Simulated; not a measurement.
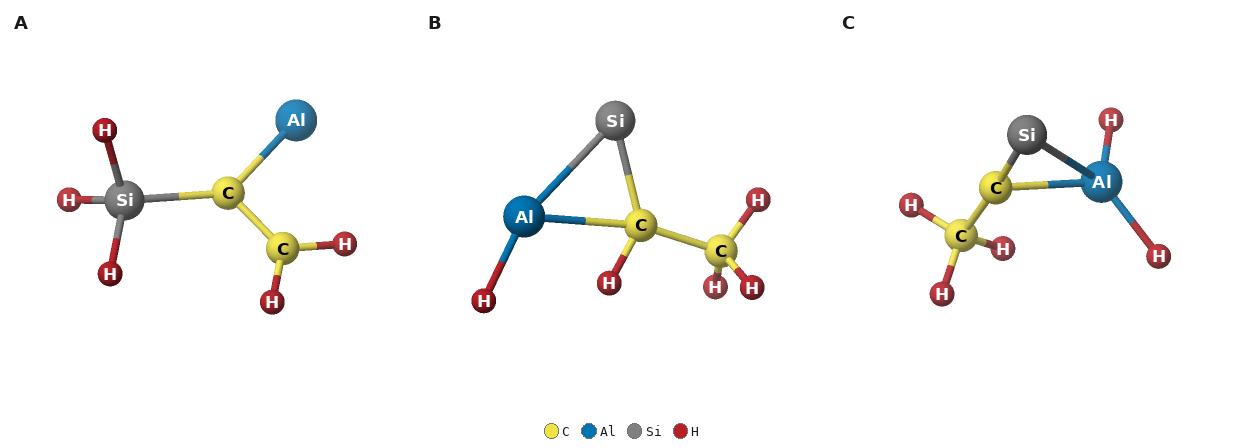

3 stationary structures of one formula. Geometries: PBE0-D4/def2-TZVP. Electronic energies: RHF-CCSD(T) (frozen core)/def2-TZVPP, without zero-point energy. No frequency run is at hand to confirm each as a minimum. Each is one conformer, not always the lowest.

> Which is lowest in energy, and by how much?

A is lowest; C lies 15.6 kcal/mol above it, B lies 17.9 kcal/mol above it.

Cost: 3 timed runs behind this (CCSD(T)/def2-TZVPP; inputs of 9 atoms) took 62 to 76 s of wall time each, on 2 threads of Arm Neoverse V1 or Arm Neoverse V2. The hosts were shared with other jobs. The program was a development build.
